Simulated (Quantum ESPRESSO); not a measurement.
# GdO (F-43m) in Quantum ESPRESSO: convergence with wavefunction cutoff

Aim: find how far wavefunction cutoff must go before the results for GdO settle, at LDA. This setting moves, with any that are tied to it; all else stays.

All numbers are computed with Quantum ESPRESSO 7.5; they aren't measurements. Logs are shortened: lines on timing, memory, paths and dates and some standing lists are left out, and cuts for length are marked.

**1. The crystal as given**

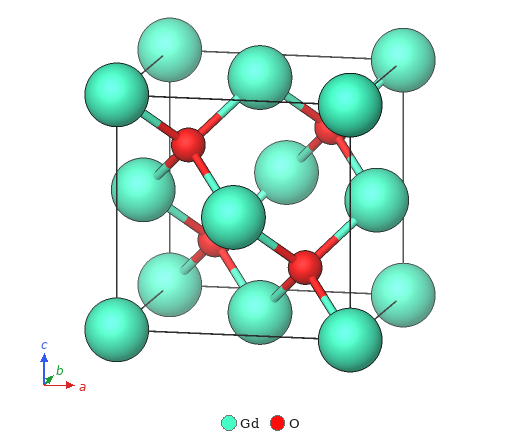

The structure, seen slightly off an axis (gadolinium teal, oxygen red).

The cell comes from a database or a generator and needn't be the stable form of this composition.

**2. With wavefunction cutoff 20 Ry**

Contents of pw.in:

```
&CONTROL
  calculation = 'scf'
  prefix = 'pwscf'
  outdir = './tmp'
  pseudo_dir = './pseudo'
  tprnfor = .true.
  tstress = .true.
  disk_io = 'nowf'
/
&SYSTEM
  ibrav = 0
  nat = 2
  ntyp = 2
  ecutwfc = 20
  ecutrho = 300
  nbnd = 22
  occupations = 'smearing'
  smearing = 'mv'
  degauss = 0.00367493
  nspin = 2
  starting_magnetization(1) = 0.3889
  starting_magnetization(2) = 0
/
&ELECTRONS
  conv_thr = 4d-10
  electron_maxstep = 120
  mixing_beta = 0.3
/
ATOMIC_SPECIES
Gd   157.2500 Gd.LDA_PW-JTH.UPF
O     15.9990 O.LDA_PW-JTH.UPF
CELL_PARAMETERS angstrom
   0.0000000000    2.7000000000    2.7000000000
   2.7000000000    0.0000000000    2.7000000000
   2.7000000000    2.7000000000    0.0000000000
ATOMIC_POSITIONS crystal
Gd     0.0000000000    0.0000000000    0.0000000000
O      0.2500000000    0.2500000000    0.2500000000
K_POINTS automatic
9 9 9 0 0 0
```

Potentials or basis: JTH 2.0 LDA.

Launch:

```sh
> OMP_NUM_THREADS=1 pw.x -in pw.in > pw.out
```

It took 49 s on 1 thread of Arm Neoverse V1, shared host; peak memory 0.27 GiB.

Results:

| Property | Result |
| --- | --- |
| Free energy | -9654.7456 eV |
| Band gap on the k mesh | none (metal or under the smearing width) |
| Net moment | 7.26 μB per cell |
| Absolute moment | 7.35 μB per cell |
| Site moments | Gd +6.62; O -0.03 μB |
| Valence electrons inside the program's atomic spheres | Gd 13.87; O 6.10 |

**3. With wavefunction cutoff 25 Ry**

pw.in, as its differences from that of step 2:

```diff
@@ -13,3 +13,3 @@
   ntyp = 2
-  ecutwfc = 20
+  ecutwfc = 25
   ecutrho = 300
```

Potentials or basis: JTH 2.0 LDA.

Launch:

```sh
> OMP_NUM_THREADS=1 pw.x -in pw.in > pw.out
```

Run time: 53 s. Hardware: 1 thread of Arm Neoverse V1, shared host; peak memory 0.27 GiB.

What came out:

```
Free energy                                           : -9657.7055 eV
Band gap on the k mesh                                : none (metal or under the smearing width)
Net moment                                            : 7.27 μB per cell
Absolute moment                                       : 7.35 μB per cell
Site moments                                          : Gd +6.62; O -0.03 μB
Valence electrons inside the program's atomic spheres : Gd 13.86; O 6.12
```

**4. With wavefunction cutoff 30 Ry**

pw.in, as its differences from that of step 3:

```diff
@@ -13,3 +13,3 @@
   ntyp = 2
-  ecutwfc = 25
+  ecutwfc = 30
   ecutrho = 300
```

Launch:

```sh
> OMP_NUM_THREADS=1 pw.x -in pw.in > pw.out
```

Wall time 56 s (1 thread of Arm Neoverse V1, shared host); peak memory 0.27 GiB.

Results:

```
Free energy                                           : -9658.4935 eV
Band gap on the k mesh                                : none (metal or under the smearing width)
Net moment                                            : 7.28 μB per cell
Absolute moment                                       : 7.36 μB per cell
Site moments                                          : Gd +6.62; O -0.03 μB
Valence electrons inside the program's atomic spheres : Gd 13.87; O 6.13
```

**5. With wavefunction cutoff 35 Ry**

pw.in, as its differences from that of step 4:

```diff
@@ -13,3 +13,3 @@
   ntyp = 2
-  ecutwfc = 30
+  ecutwfc = 35
   ecutrho = 300
```

Launch:

```sh
> OMP_NUM_THREADS=1 pw.x -in pw.in > pw.out
```

Run time: 73 s. Hardware: 1 thread of Arm Neoverse V1, shared host; peak memory 0.28 GiB.

What came out:

- Free energy: -9658.6798 eV
- Band gap on the k mesh: none (metal or under the smearing width)
- Net moment: 7.28 μB per cell
- Absolute moment: 7.36 μB per cell
- Site moments: Gd +6.63; O -0.03 μB
- Valence electrons inside the program's atomic spheres: Gd 13.87; O 6.13

**6. With wavefunction cutoff 40 Ry**

pw.in, as its differences from that of step 5:

```diff
@@ -13,4 +13,4 @@
   ntyp = 2
-  ecutwfc = 35
-  ecutrho = 300
+  ecutwfc = 40
+  ecutrho = 320
   nbnd = 22
```

Potentials or basis: JTH 2.0 LDA.

Launch:

```sh
> OMP_NUM_THREADS=1 pw.x -in pw.in > pw.out
```

Run time: 79 s. Hardware: 1 thread of Arm Neoverse V1, shared host; peak memory 0.31 GiB.

It converged, with:

```yaml
Free_energy: -9658.7060 eV
Band_gap_on_the_k_mesh: none (metal or under the smearing width)
Net_moment: 7.28 μB per cell
Absolute_moment: 7.36 μB per cell
Site_moments: Gd +6.63; O -0.03 μB
Valence_electrons_inside_the_program's_atomic_spheres: Gd 13.86; O 6.13
```

**7. With wavefunction cutoff 45 Ry**

pw.in, as its differences from that of step 6:

```diff
@@ -13,4 +13,4 @@
   ntyp = 2
-  ecutwfc = 40
-  ecutrho = 320
+  ecutwfc = 45
+  ecutrho = 360
   nbnd = 22
```

Launch:

```sh
> OMP_NUM_THREADS=1 pw.x -in pw.in > pw.out
```

Run time: 81 s. Hardware: 1 thread of Arm Neoverse V1, shared host; peak memory 0.36 GiB.

Results (log left out):

* Free energy: -9658.7086 eV
* Pressure: -6.3 GPa
* Band gap on the k mesh: none (metal or under the smearing width)
* Net moment: 7.28 μB per cell
* Absolute moment: 7.36 μB per cell
* Site moments: Gd +6.63; O -0.03 μB
* Valence electrons inside the program's atomic spheres: Gd 13.86; O 6.13

**8. With wavefunction cutoff 50 Ry**

pw.in, as its differences from that of step 7:

```diff
@@ -13,4 +13,4 @@
   ntyp = 2
-  ecutwfc = 45
-  ecutrho = 360
+  ecutwfc = 50
+  ecutrho = 400
   nbnd = 22
```

Launch:

```sh
> OMP_NUM_THREADS=1 pw.x -in pw.in > pw.out
```

Wall time 2.1 min (1 thread of Arm Neoverse V1, shared host); peak memory 0.42 GiB.

Results (log left out):

```yaml
Free_energy: -9658.7147 eV
Pressure: -6.5 GPa
Band_gap_on_the_k_mesh: none (metal or under the smearing width)
Net_moment: 7.28 μB per cell
Absolute_moment: 7.36 μB per cell
Site_moments: Gd +6.63; O -0.03 μB
Valence_electrons_inside_the_program's_atomic_spheres: Gd 13.86; O 6.13
```

**9. With wavefunction cutoff 60 Ry**

pw.in, as its differences from that of step 8:

```diff
@@ -13,4 +13,4 @@
   ntyp = 2
-  ecutwfc = 50
-  ecutrho = 400
+  ecutwfc = 60
+  ecutrho = 480
   nbnd = 22
```

Potentials or basis: JTH 2.0 LDA.

Launch:

```sh
> OMP_NUM_THREADS=1 pw.x -in pw.in > pw.out
```

Run time: 2.3 min. Hardware: 1 thread of Arm Neoverse V1, shared host; peak memory 0.54 GiB.

Results (log left out):

| Quantity | Value |
| --- | --- |
| Free energy | -9658.7312 eV |
| Pressure | -6.5 GPa |
| Band gap on the k mesh | none (metal or under the smearing width) |
| Net moment | 7.28 μB per cell |
| Absolute moment | 7.36 μB per cell |
| Site moments | Gd +6.63; O -0.03 μB |
| Valence electrons inside the program's atomic spheres | Gd 13.87; O 6.13 |

**10. With wavefunction cutoff 75 Ry**

pw.in, as its differences from that of step 9:

```diff
@@ -13,4 +13,4 @@
   ntyp = 2
-  ecutwfc = 60
-  ecutrho = 480
+  ecutwfc = 75
+  ecutrho = 600
   nbnd = 22
```

Potentials or basis: JTH 2.0 LDA.

Launch:

```sh
> OMP_NUM_THREADS=1 pw.x -in pw.in > pw.out
```

pw.out:

```text
This program is part of the open-source Quantum ESPRESSO suite
     for quantum simulation of materials; please cite
         "P. Giannozzi et al., J. Phys.:Condens. Matter 21 395502 (2009);
         "P. Giannozzi et al., J. Phys.:Condens. Matter 29 465901 (2017);
         "P. Giannozzi et al., J. Chem. Phys. 152 154105 (2020);
     in publications or presentations arising from this work. More details at

     file Gd.LDA_PW-JTH.UPF: wavefunction(s)  5S 6S 5P 0P 5D 0D 4F 0F renormalized
     file O.LDA_PW-JTH.UPF: wavefunction(s)  0S 2P 0P renormalized
     Message from routine setup:
     using ibrav=0 with symmetry is DISCOURAGED, use correct ibrav instead

     G-vector sticks info
     --------------------
     sticks:   dense  smooth     PW     G-vecs:    dense   smooth      PW
     Sum        2161    1069    313                65955    23289    3767

     Using Slab Decomposition

     bravais-lattice index     =            0
     lattice parameter (alat)  =       7.2157  a.u.
     unit-cell volume          =     265.6549 (a.u.)^3
     number of atoms/cell      =            2
     number of atomic types    =            2
     number of electrons       =        24.00
     number of Kohn-Sham states=           22
     kinetic-energy cutoff     =      75.0000  Ry
     charge density cutoff     =     600.0000  Ry
     scf convergence threshold =      4.0E-10
     mixing beta               =       0.3000
     number of iterations used =            8  plain     mixing
     Exchange-correlation= SLA PW NOGX NOGC
                           (   1   4   0   0   0   0   0)

     celldm(1)=   7.215686  celldm(2)=   0.000000  celldm(3)=   0.000000
     celldm(4)=   0.000000  celldm(5)=   0.000000  celldm(6)=   0.000000

     crystal axes: (cart. coord. in units of alat)
               a(1) = (   0.000000   0.707107   0.707107 )
               a(2) = (   0.707107   0.000000   0.707107 )
               a(3) = (   0.707107   0.707107   0.000000 )

     reciprocal axes: (cart. coord. in units 2 pi/alat)
               b(1) = ( -0.707107  0.707107  0.707107 )
               b(2) = (  0.707107 -0.707107  0.707107 )
               b(3) = (  0.707107  0.707107 -0.707107 )

     PseudoPot. # 1 for Gd read from file:
     Gd.LDA_PW-JTH.UPF
     Pseudo is Projector augmented-wave + core cor, Zval = 18.0
     Generated using ATOMPAW code
     Shape of augmentation charge: SINC**2
     Using radial grid of 1110 points,  8 beta functions with:
                l(1) =   0
                l(2) =   0
                l(3) =   1
                l(4) =   1
                l(5) =   2
                l(6) =   2
                l(7) =   3
                l(8) =   3
     Q(r) pseudized with 0 coefficients

     PseudoPot. # 2 for O  read from file:
     O.LDA_PW-JTH.UPF
     Pseudo is Projector augmented-wave + core cor, Zval =  6.0
     Generated using ATOMPAW code
     Shape of augmentation charge: SINC**2
     Using radial grid of  943 points,  4 beta functions with:
                l(1) =   0
                l(2) =   0
                l(3) =   1
                l(4) =   1
     Q(r) pseudized with 0 coefficients

     atomic species   valence    mass     pseudopotential
     Gd               18.00   157.25000     Gd( 1.00)
     O                 6.00    15.99900     O ( 1.00)

     Starting magnetic structure
     atomic species   magnetization
     Gd              0.389
     O               0.000

     24 Sym. Ops. (no inversion) found

   Cartesian axes

     site n.     atom                  positions (alat units)
         1        Gd     tau(   1) = (   0.0000000   0.0000000   0.0000000  )
         2        O      tau(   2) = (   0.3535534   0.3535534   0.3535534  )

     number of k points=    35  Marzari-Vanderbilt smearing, width (Ry)=  0.0037
                       cart. coord. in units 2pi/alat
        k(    1) = (   0.0000000   0.0000000   0.0000000), wk =   0.0013717
        k(    2) = (   0.0785674   0.0785674  -0.0785674), wk =   0.0109739
[... 49 lines left out ...]
     Davidson diagonalization with overlap
     ethr =  2.48E-12,  avg # of iterations =  1.9

     Magnetic moment per site  (integrated on atomic sphere of radius R)
     atom   1 (R=0.253)  charge= 13.8652  magn=  6.6257
     atom   2 (R=0.253)  charge=  6.1313  magn= -0.0302

     End of self-consistent calculation

 ------ SPIN UP ------------

          k = 0.0000 0.0000 0.0000 (  2891 PWs)   bands (ev):

   -32.5869  -9.9098  -9.9098  -9.9098  -6.4629   6.7879   6.7879   6.7879
     8.3809   8.4760   8.4760   8.4760   8.5405   8.5405   8.5405  10.7813
    15.2143  15.2143  17.3084  17.3084  17.3084  24.2102

          k = 0.0786 0.0786-0.0786 (  2873 PWs)   bands (ev):

   -32.5823 -10.0444  -9.9194  -9.9194  -6.3397   6.7171   6.8332   6.8332
     8.4087   8.4494   8.4494   8.4764   8.5153   8.5786   8.5786  11.2223
    15.0171  15.0171  17.0424  17.5449  17.5449  22.7135

          k = 0.1571 0.1571-0.1571 (  2893 PWs)   bands (ev):

   -32.5707 -10.3461  -9.9434  -9.9434  -6.0739   6.6910   6.9442   6.9442
     8.4234   8.4234   8.4445   8.4774   8.4869   8.6247   8.6247  12.1992
    14.7829  14.7829  16.4948  17.8263  17.8263  21.0759

          k = 0.2357 0.2357-0.2357 (  2929 PWs)   bands (ev):
[... 179 lines left out ...]
          k =-0.0000-0.4714 0.6285 (  2920 PWs)   bands (ev):

   -32.5351 -10.8469 -10.2218 -10.1029  -5.4092   6.6486   7.4201   7.6615
     8.3863   8.3943   8.4137   8.4414   8.4890   8.8348   8.9731  12.0835
    13.6071  15.8846  17.3282  18.1547  20.1170  21.1620

          k =-0.0786-0.3928 0.7071 (  2931 PWs)   bands (ev):

   -32.5356 -10.8221 -10.2350 -10.1083  -5.4102   6.8446   7.2275   7.6604
     8.3885   8.3947   8.4092   8.4511   8.4640   8.8351   8.9624  12.1662
    13.4829  15.8874  17.2038  18.2478  19.8507  21.3569

 ------ SPIN DOWN ----------

          k = 0.0000 0.0000 0.0000 (  2891 PWs)   bands (ev):

   -29.6508  -7.6623  -7.6623  -7.6623  -6.4349   7.0655   7.0655   7.0655
    10.9439  13.2390  13.2390  13.2390  13.4415  13.4415  13.4415  13.7203
    16.2638  16.2638  18.3092  18.3092  18.3092  24.9222

          k = 0.0786 0.0786-0.0786 (  2873 PWs)   bands (ev):

   -29.6448  -7.9741  -7.6747  -7.6747  -6.1458   7.0078   7.1186   7.1186
    11.3223  13.2242  13.2442  13.2442  13.4354  13.4354  13.4423  13.7827
    16.0654  16.0654  18.0459  18.5583  18.5583  23.4547

          k = 0.1571 0.1571-0.1571 (  2893 PWs)   bands (ev):

   -29.6294  -8.4918  -7.7055  -7.7055  -5.6937   7.0069   7.2472   7.2472
    12.0756  13.1886  13.2557  13.2557  13.4138  13.4138  13.4444  14.0242
    15.8290  15.8290  17.4842  18.8739  18.8739  21.9152

          k = 0.2357 0.2357-0.2357 (  2929 PWs)   bands (ev):
[... 179 lines left out ...]
          k =-0.0000-0.4714 0.6285 (  2920 PWs)   bands (ev):

   -29.5819  -9.2576  -8.0593  -7.9116  -4.7673   6.9665   7.7994   8.1393
    12.9049  13.0824  13.2342  13.2587  13.3252  13.4357  13.4891  13.5631
    14.4831  16.9661  18.5455  19.4003  20.9411  22.1404

          k =-0.0786-0.3928 0.7071 (  2931 PWs)   bands (ev):

   -29.5826  -9.2330  -8.0735  -7.9191  -4.7629   7.2091   7.5334   8.1403
    12.9175  13.0926  13.2343  13.2554  13.3490  13.4081  13.4623  13.7001
    14.3326  16.9314  18.4094  19.4599  20.7572  22.2528

     the Fermi energy is    12.7775 ev

!    total energy              =    -709.90438238 Ry
     total all-electron energy =      -709.904382 Ry
     estimated scf accuracy    <          2.1E-10 Ry
     smearing contrib. (-TS)   =      -0.00004613 Ry
     internal energy E=F+TS    =    -709.90433624 Ry

     The total energy is F=E-TS. E is the sum of the following terms:
     one-electron contribution =    -116.80458406 Ry
     hartree contribution      =      65.30282596 Ry
     xc contribution           =     -28.90420530 Ry
     ewald contribution        =    -178.72161791 Ry
     one-center paw contrib.   =    -450.77675493 Ry

     total magnetization       =     7.28 Bohr mag/cell
     absolute magnetization    =     7.36 Bohr mag/cell

     convergence has been achieved in  20 iterations

     Forces acting on atoms (cartesian axes, Ry/au):

     atom    1 type  1   force =     0.00000000    0.00000000    0.00000000
     atom    2 type  2   force =     0.00000000    0.00000000   -0.00000000

     Total force =     0.000000     Total SCF correction =     0.000000

     Computing stress (Cartesian axis) and pressure

          total   stress  (Ry/bohr**3)                   (kbar)     P=      -62.62
  -0.00042567   0.00000000   0.00000000          -62.62        0.00        0.00
   0.00000000  -0.00042567   0.00000000            0.00      -62.62        0.00
   0.00000000  -0.00000000  -0.00042567            0.00       -0.00      -62.62

=------------------------------------------------------------------------------=
   JOB DONE.
=------------------------------------------------------------------------------=
```

Wall time 3.1 min (1 thread of Arm Neoverse V1, shared host); peak memory 0.74 GiB.

What came out:

* Free energy: -9658.7412 eV
* Pressure: -6.3 GPa
* Band gap on the k mesh: none (metal or under the smearing width)
* Net moment: 7.28 μB per cell
* Absolute moment: 7.36 μB per cell
* Site moments: Gd +6.63; O -0.03 μB
* Valence electrons inside the program's atomic spheres: Gd 13.87; O 6.13

**11. The series at a glance**

```
wavefunction cutoff  energy less the tightest run, at zero smearing (meV/atom)  absolute moment (μB)  SCF cycles  CPU time (s)  peak memory (GiB)
              20 Ry                                                    1997.79                  7.35          18            49               0.27
              25 Ry                                                     517.84                  7.35          19            53               0.27
              30 Ry                                                     123.84                  7.36          20            56               0.27
              35 Ry                                                      30.71                  7.36          19            73               0.28
              40 Ry                                                      17.57                  7.36          19            79               0.31
              45 Ry                                                      16.26                  7.36          20            81               0.36
              50 Ry                                                      13.26                  7.36          20           120               0.42
              60 Ry                                                       4.97                  7.36          19           140               0.54
              75 Ry                                                       0.00                  7.36          20           190               0.74
```

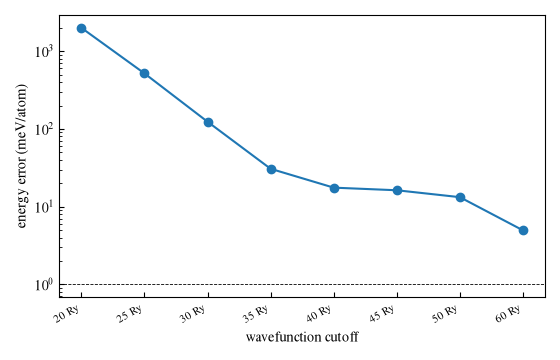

Size of the energy error against the tightest run, which is left out; errors under 0.01 meV/atom are drawn at 0.01, and the dashed line marks 1 meV/atom.

Against the tightest run, the absolute moment stays within 0.02 μB from 20 Ry on. Not settled before the last step: the energy (to 1 meV/atom). The tightest run that finished is the yardstick and may itself not be fully converged.

Caveats: spin-orbit coupling is left out, which moves the levels of the heavy elements; a cell with one magnetic atom can't hold antiferromagnetic order, which such compounds often take; without U or exact exchange the f levels are misplaced, which can shift volumes.
